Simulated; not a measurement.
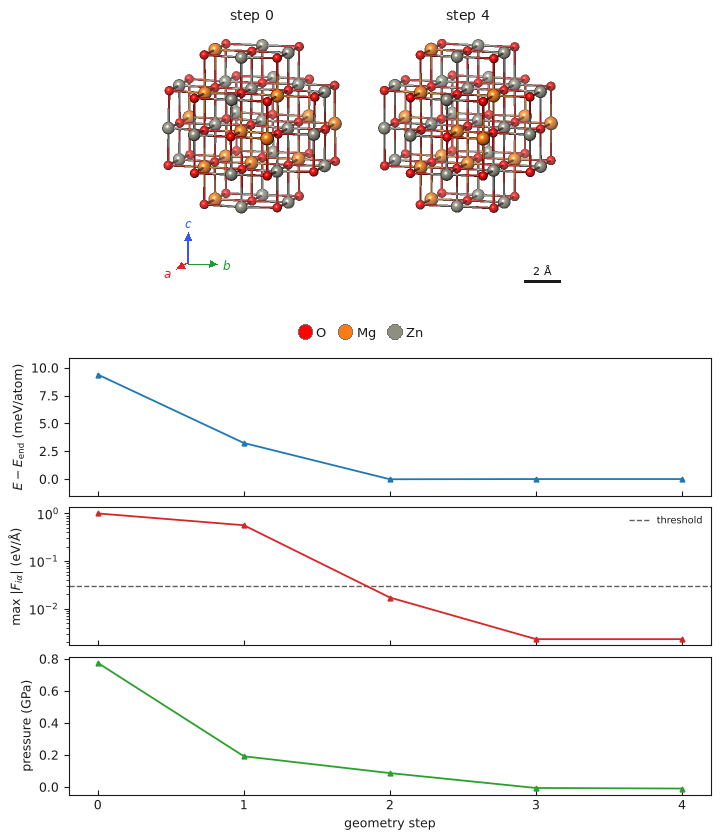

First and last geometry of a relaxation of crystalline O32Mg12Zn20 (a generated structure, set up in P1), with the history of the run. A ball-and-stick model of the atoms within 5.8 Å of the atom that moves most (axes of the cell of the calculation), seen slightly off an axis.

Method: DFT, PBEsol, PAW, plane waves. Set-up: plane-wave cutoff 420 eV; k-point mesh 1 × 1 × 1; mesh shifted by (0.25, 0.25, 0.25); no spin polarisation; cell relaxed at fixed shape; force threshold 0.03 eV/Å; at most 80 steps.

**Read the history and describe the run.**

It converged. Over 4 geometry steps the energy falls by 9.4 meV per atom. The largest force component goes from 1 to 0.0023 eV/Å. The pressure goes from 0.78 to −0.01 GPa. An O atom moves most relative to the cell: 0.089 Å along [1 2 −2]. Largest moves by element: O 0.089 Å, Zn 0.058 Å, Mg 0.052 Å. Cell: a = b = c 8.492 → 8.494 Å (0.0 %). Volume +0.1 %. Among the contacts that change: O–Zn 2.028 → 2.145 Å, O–Zn 2.054 → 2.139 Å, Mg–O 2.179 → 2.102 Å, O–Zn 2.083 → 2.147 Å. Among the angles between lasting bonds that change: O–Mg–O 87.1° → 91.3°, O–Mg–O 93.2° → 89.0°, O–Zn–O 86.7° → 90.7°. The space group stays P1 (No. 1). Cost: 7.7 s on 1 × NVIDIA GB300 Max-Q with 8 threads of Arm Neoverse-V2, peak memory 1.9 GiB.

```json
{"step": "0", "E − E(0), meV/atom": "0.00", "largest force component, eV/Å": "1.0026", "pressure, GPa": "0.78"}
{"step": "1", "E − E(0), meV/atom": "-6.15", "largest force component, eV/Å": "0.5672", "pressure, GPa": "0.19"}
{"step": "2", "E − E(0), meV/atom": "-9.42", "largest force component, eV/Å": "0.0172", "pressure, GPa": "0.09"}
{"step": "3", "E − E(0), meV/atom": "-9.40", "largest force component, eV/Å": "0.0023", "pressure, GPa": "-0.01"}
{"step": "4", "E − E(0), meV/atom": "-9.40", "largest force component, eV/Å": "0.0023", "pressure, GPa": "-0.01"}
```
